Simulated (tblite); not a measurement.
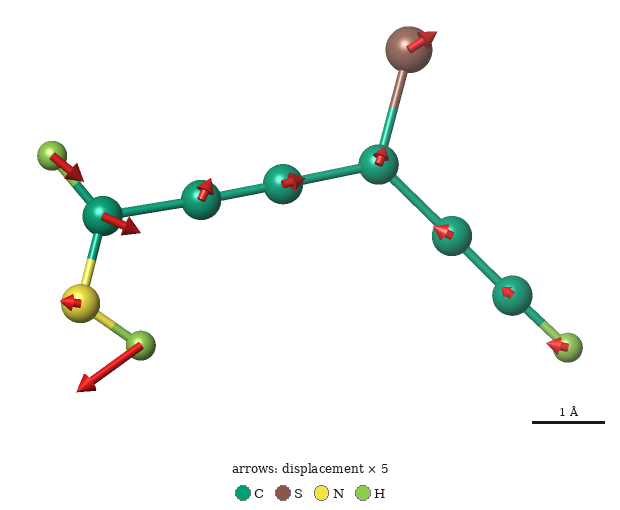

This is a relaxation of C6H3NS (charge −1, multiplicity 2). The starting structure is drawn; red arrows show the displacements, magnified 5 times. The two geometries are superimposed by the best rigid fit.

A ball-and-stick model, seen at a tilt.

These are results of GFN2-xTB geometry optimisation, gas phase in tblite, not measurements. 

Describe the change and its energy.

Answer. The largest move after the best rigid fit is that of an H atom, 0.23 Å. Largest moves by element: H 0.23 Å, C 0.12 Å, S 0.10 Å, N 0.06 Å. Near-neighbour distances that change, for instance: C–C 1.436 → 1.383 Å, C–C 1.407 → 1.369 Å, C–C 1.199 → 1.228 Å, C–C 1.187 → 1.207 Å. Among the angles between lasting bonds that change: C–C–N 115.3° → 128.2°, N–C–H 124.6° → 115.2°, C–C–C 123.9° → 119.1°. Over 36 geometry steps the energy falls by 0.376 eV. Cost: 0.2 s on 1 thread of Arm Neoverse V1, with other jobs on the host.
